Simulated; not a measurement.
# H5NOSi···AsH3: what the fields show

```xyz
12

Si   -0.8590   -1.2136    0.4782
N     0.5763   -0.7054    1.4136
H    -0.5091   -2.5845   -0.0147
H    -1.9769   -1.1671    1.4602
O    -1.4675   -0.3313   -0.8304
H     1.1960    0.8509   -0.2002
As    0.6222    1.4763   -1.4537
H     0.5649    0.1774    1.9333
H     1.5176   -0.9012    1.0586
H    -1.1111   -0.5520   -1.7125
H     1.7466    2.5495   -1.4958
H    -0.3002    2.4010   -0.6365
```

Not at a stationary point (largest force 1.1 eV/Å).

The calculation used UKS BLYP/def2-SVP.

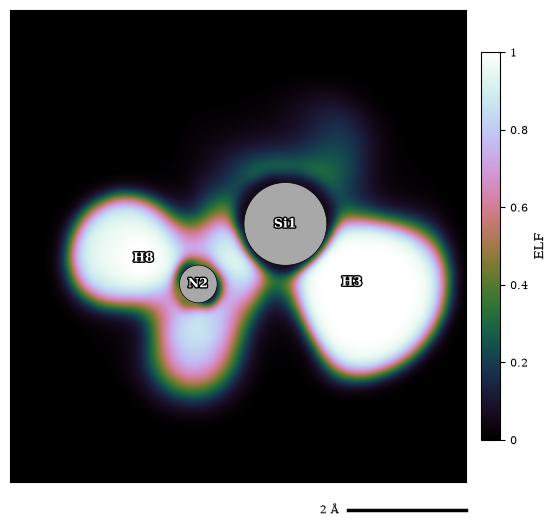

Figure 1. ELF on the plane of atoms N2, Si1 and H3. Grey discs cover the atomic cores.

What do the fields say about this system?

Atoms in the plane: Si, N and H. Si–N (1.79 Å): the ELF peaks at about 0.90 between the atoms, as expected for a polar covalent bond. N–H (1.02 Å): the ELF climbs to about 1 towards the hydrogen, as it does in any bond to H (a covalent bond by its length). Si–H (1.50 Å): the ELF climbs to about 1 towards the hydrogen.

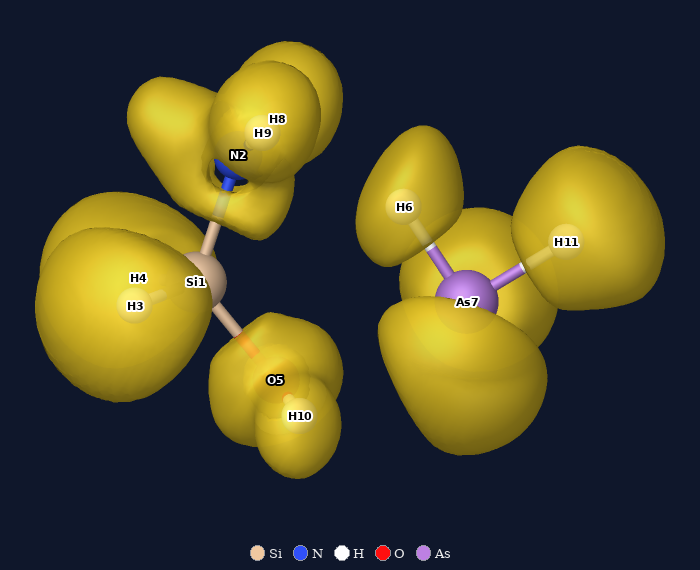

Figure 2. Isosurface of the electron localisation function at 0.75 (yellow), seen across its widest extent. Only the valence region is drawn (cores and ρ < 0.01 e/Å³ removed).

What do the ELF domains correspond to?

The surface consists of five regions around hydrogen nuclei, one lobe on As, pointing away from the bonds (lone pairs), one joined region spread over several atoms (H, N), in which their bonds and any lone pairs are merged and one joined region spread over several atoms (H, O), in which their bonds and any lone pairs are merged. Along the contacts the grid gives the following. N2···H6 (2.33 Å): the ELF dips to about 0.10 between them. Si–O (1.69 Å): the ELF peaks at about 0.85 between the atoms, as expected for a polar covalent bond.

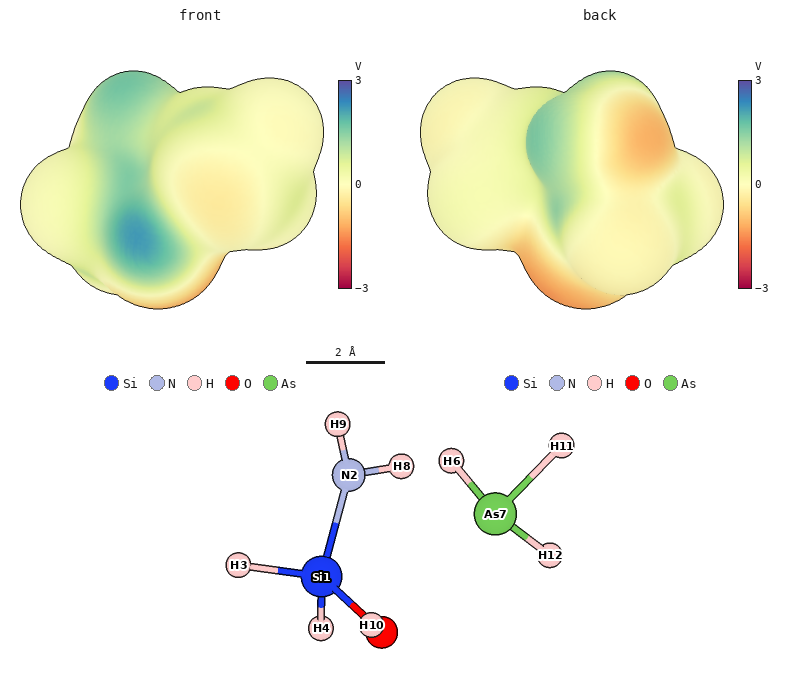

Figure 3. The electrostatic potential painted on the density surface at 0.002 e/bohr³, seen from the front and from behind; red is negative and blue positive. The bare structure is drawn below in the same view.

Where is the surface potential most negative and most positive?

The most negative region (about −1.3 V) lies over O5, the most positive (about +2.1 V) over H10. O5 is a likely acceptor of a hydrogen bond.

The BLYP/def2-SVP relaxation behind this (12 atoms in its input) took 53 s of wall time on 4 threads of Arm Neoverse N1, with a peak memory of 0.22 GiB. Command: `dft run input.yaml --threads 4 --pin off --max-ram 5120MiB --backend cpu --events-out ev --progress --plain --runs-dir out`. The host was shared with other jobs. The program was a development build.
